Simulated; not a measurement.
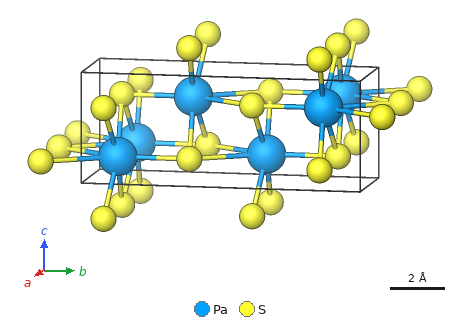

Starting structure of crystalline PaS (built on the CrB type) (coarse preliminary run). Style: ball-and-stick. Shown: the conventional cell (2 times the calculation's cell), slightly off an axis. Lengths and directions refer to the drawn axes.

Case: volume 19.521 Å^3/atom.

All numbers below come from DFT PBEsol, scalar-relativistic, plane waves, PAW.

Input file:
```yaml
crystal:
  lattice:
    - [1.7304906694, -5.3513366348, 0.0]
    - [1.7304906694, 5.3513366348, 0.0]
    - [0.0, 0.0, 4.2159899421]
  atoms:
    - { symbol: Pa, position: [0.8690891886, 0.1309108114, 0.25], spin: 0.05 }
    - { symbol: Pa, position: [0.1309108114, 0.8690891886, 0.75], spin: 0.05 }
    - { symbol: S, position: [0.6127552201, 0.3872447799, 0.25] }
    - { symbol: S, position: [0.3872447799, 0.6127552201, 0.75] }
basis:
  ecutwfc: 420
  ecutrho_ratio: 4
kpoints:
  mp_grid: { grid: [6, 6, 6] }
hamiltonian:
  xc: pbesol
scf:
  occupations: { method: gaussian, width: 0.05 }
output:
  forces: true
  stress: true
  eigenvalues: true
  populations: true
magnetization:
  spin_polarized: true
relax:
  f_tol: 0.01
  max_steps: 40
  cell: { stress_tol: 0.1, fix: [volume] }
```

Predict the outcome.

The largest moves relative to the cell, 0.015 Å, are those of S3 and S4. S3 goes along +b. Largest moves by element: S 0.015 Å, Pa 0.007 Å. The drawn cell changes at constant volume: a 3.461 → 3.446 Å (−0.4 %), b 10.703 → 10.655 Å (−0.4 %), c 4.216 → 4.253 Å (+0.9 %). Among the contacts that change: Pa1–S3 3.130 → 3.098 Å, Pa1–Pa1 3.461 → 3.446 Å, Pa1–Pa2 3.507 → 3.496 Å, Pa1–S4 2.734 → 2.744 Å. The space group stays Cmcm (No. 63). After 3 accepted moves (5 points after the start) the energy has fallen by 0.7 meV per atom. The largest force component goes from 0.077 to 0.0028 eV/Å. Pressure: −0.25 GPa at the start and −0.78 GPa at the end. The line search rejected the trial step at point 1 of the run, counted from 0. The SCF was repeated once at an unchanged geometry on a basis and grid sized afresh for the cell, which shifted the energy by less than 0.05 meV per atom at most. The program noted that the starting moments weren't kept.

History of the run:

```json
{"step": "0", "E − E(0), meV/atom": "0.00", "largest force component, eV/Å": "0.0770", "pressure, GPa": "-0.25", "note": ""}
{"step": "1", "E − E(0), meV/atom": "1.55", "largest force component, eV/Å": "0.2893", "pressure, GPa": "-0.89", "note": "rejected"}
{"step": "2", "E − E(0), meV/atom": "-0.57", "largest force component, eV/Å": "0.0166", "pressure, GPa": "-0.56", "note": ""}
{"step": "3", "E − E(0), meV/atom": "-0.70", "largest force component, eV/Å": "0.0201", "pressure, GPa": "-0.71", "note": ""}
{"step": "4", "E − E(0), meV/atom": "-0.72", "largest force component, eV/Å": "0.0027", "pressure, GPa": "-0.78", "note": ""}
{"step": "5", "E − E(0), meV/atom": "-0.72", "largest force component, eV/Å": "0.0028", "pressure, GPa": "-0.78", "note": "same geometry, new basis"}
```

The structure at the end:

```xyz
4
Lattice="1.7231 -5.3273 0.0000 1.7231 5.3273 0.0000 0.0000 0.0000 4.2531" Properties=species:S:1:pos:R:3 pbc="T T T"
Pa    1.7231   -3.9400    1.0633
Pa    1.7231    3.9400    3.1898
S     1.7231   -1.1867    1.0633
S     1.7231    1.1867    3.1898
```

The end point in the same view:

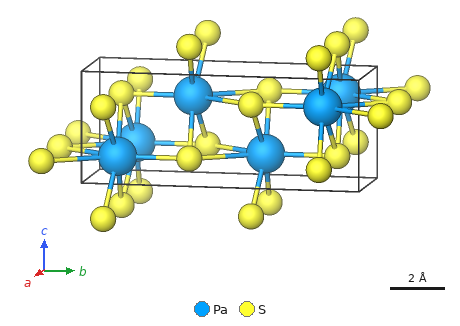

Run time: the PBEsol fixed-volume relaxation behind this (4 atoms in its input) needed 37 s (wall time) on 4 threads (processor not recorded). The program was a development build.
